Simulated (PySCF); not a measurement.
**TPSS/def2-TZVPP (core potential) run of RbLi (SMILES [Li][Rb])**

Aim: the energy change on altering one bond length of RbLi at TPSS/def2-TZVPP (core potential), from 2 runs. 

Program for the calculation: PySCF 2.14.0.

2 further runs of the same task are left out: 2 set aside as unsound or not needed.

## Step 1: Starting point

RbLi has 2 atoms, charge 0, and is taken as a singlet. SMILES: `[Li][Rb]`. Geometry: a GFN2-xTB relaxation, a rough one for these elements and not checked as a minimum.

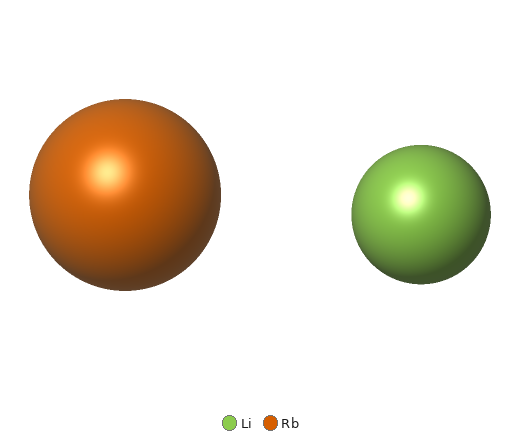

The structure, seen from a chosen angle (lithium green, rubidium orange).

## Step 2: A single-point energy at TPSS/def2-TZVPP (core potential)

The input, job.py:

```python
from pyscf import gto, dft

mol = gto.M(
    atom='Li 0.000000 0.000000 0.000000; Rb 0.000000 0.000000 3.150370',
    charge=0,
    max_memory=1860,
    basis='def2-tzvpp',
    ecp={'Rb': 'def2-svp'},
    verbose=3,
)

mf = dft.RKS(mol, xc='tpss')
mf.conv_tol = 1e-10
mf.grids.level = 5
mf.kernel()
if not mf.converged:
    mf = mf.newton().run(mf.mo_coeff, mf.mo_occ)

e_tot = mf.e_tot
print('E(%s) = %.9f' % ('TPSS', e_tot))
```

Command:

```sh
$ OMP_NUM_THREADS=1 python job.py
```

Standard output:

```text
converged SCF energy = -31.594668727559
E(TPSS) = -31.594668728
```

Wall time 12 s (1 thread of Intel Xeon at 2.50GHz (Skylake/Cascade Lake), shared host); peak memory 0.31 GiB.

## Step 3: The distorted shape

The input, calc.py:

```python
from pyscf import gto, dft

mol = gto.M(
    atom=[
    ('Li', (0.000000, 0.000000, -0.472530)),
    ('Rb', (0.000000, 0.000000, 3.150370)),
],
    ecp={'Rb': 'def2-svp'},
    basis='def2-tzvpp',
    max_memory=1860,
    verbose=4,
)

mf = dft.RKS(mol)
mf.xc = 'tpss'
mf.grids.level = 5
mf.conv_tol = 1e-10
mf.kernel()
if not mf.converged:
    mf = mf.newton().run(mf.mo_coeff, mf.mo_occ)

etot = mf.e_tot
print('E(%s) = %.9f' % ('TPSS', etot))
```

Command:

```sh
$ OMP_NUM_THREADS=1 python calc.py
```

Standard output:

```text
PySCF version 2.14.0

[INPUT] num. atoms = 2
[INPUT] num. electrons = 12
[INPUT] charge = 0
[INPUT] spin (= nelec alpha-beta = 2S) = 0
[INPUT] symmetry False subgroup None
[INPUT] Mole.unit = angstrom
[INPUT] Symbol           X                Y                Z      unit          X                Y                Z       unit  Magmom
[INPUT]  1 Li     0.000000000000   0.000000000000  -0.472530000000 AA    0.000000000000   0.000000000000  -0.892952285641 Bohr   0.0
[INPUT]  2 Rb     0.000000000000   0.000000000000   3.150370000000 AA    0.000000000000   0.000000000000   5.953336491046 Bohr   0.0

nuclear repulsion = 3.94374249767866
number of shells = 23
number of NR pGTOs = 75
number of NR cGTOs = 59
basis = def2-tzvpp
ecp = {'Rb': 'def2-svp'}

[... 54 lines left out ...]
converged SCF energy = -31.5983018883237
E(TPSS) = -31.598301888
```

It took 13 s on 1 thread of Intel Xeon at 2.50GHz (Skylake/Cascade Lake), shared host; peak memory 0.31 GiB.

## Step 4: Outcome

At TPSS/def2-TZVPP (core potential):

| quantity | value |
| --- | --- |
| first shape: total energy | -31.59467 Eh |
| first shape: dipole moment | 3.95 D |
| first shape: HOMO energy | -2.78 eV |
| first shape: LUMO energy | -1.44 eV |
| first shape: HOMO–LUMO gap | 1.35 eV |
| distorted shape: total energy | -31.59830 Eh |
| distorted shape: dipole moment | 4.36 D |
| distorted shape: HOMO energy | -2.69 eV |
| distorted shape: LUMO energy | -1.54 eV |
| distorted shape: HOMO–LUMO gap | 1.15 eV |
| energy change with the Li1–Rb2 bond stretched from 3.150 to 3.623 Å | -0.099 eV |

**Reading.** With the Li1–Rb2 bond stretched from 3.150 to 3.623 Å the energy falls by 0.10 eV (9.5 kJ/mol). The first shape isn't relaxed at this level, so the change isn't measured from a minimum.
